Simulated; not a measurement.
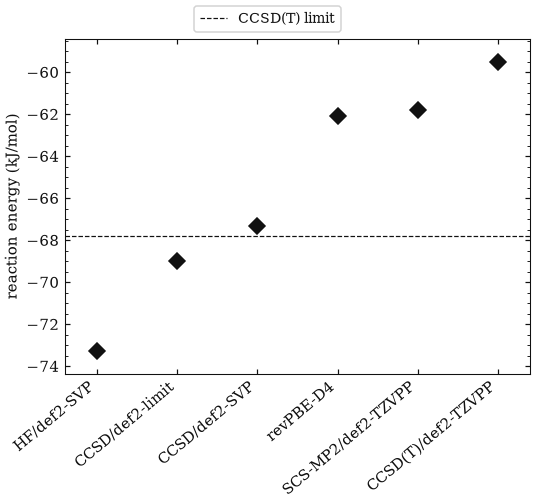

Electronic reaction energy of CH₃ClOZn (C[O][Zn][Cl]) + CH₄MgS (C[S][MgH]) → CH₃ClSZn (C[S][Zn][Cl]) + CH₄MgO (C[O][MgH]) (SMILES in brackets) at several levels (functionals in def2-TZVPP unless a basis is named), isolated molecules at PBE0-D4 triple-zeta geometries, minima by their frequencies, no zero-point or thermal terms. The line is frozen-core CCSD(T) at the basis limit (MP2 extrapolated from triple and quadruple zeta, plus CCSD(T) less MP2 in a smaller set). Choice of cores on heavy atoms: Zn/Cu 3s3p. The distance of HF/def2-SVP, CCSD/def2-SVP, SCS-MP2/def2-TZVPP and CCSD(T)/def2-TZVPP to the limit includes basis error. The limit lies 8.3 kJ/mol from CCSD(T)/def2-TZVPP, so the line itself is uncertain by a part of that.

What range do the values span, the line included?

From −73.3 kJ/mol (HF/def2-SVP) to −59.5 kJ/mol (CCSD(T)/def2-TZVPP).

Give the values.

| level | kJ/mol | less CCSD(T) limit |
| --- | --- | --- |
| HF/def2-SVP | −73.3 | −5.4 |
| CCSD/def2-limit | −69.0 | −1.2 |
| CCSD/def2-SVP | −67.3 | 0.5 |
| revPBE-D4 | −62.1 | 5.7 |
| SCS-MP2/def2-TZVPP | −61.8 | 6.0 |
| CCSD(T)/def2-TZVPP | −59.5 | 8.3 |
| CCSD(T) limit | −67.8 | 0.0 |

Caveats: no scalar relativity up to krypton; outer-core shells are correlated without core-valence functions, which makes the correlated values less sure; one conformer of each flexible molecule.
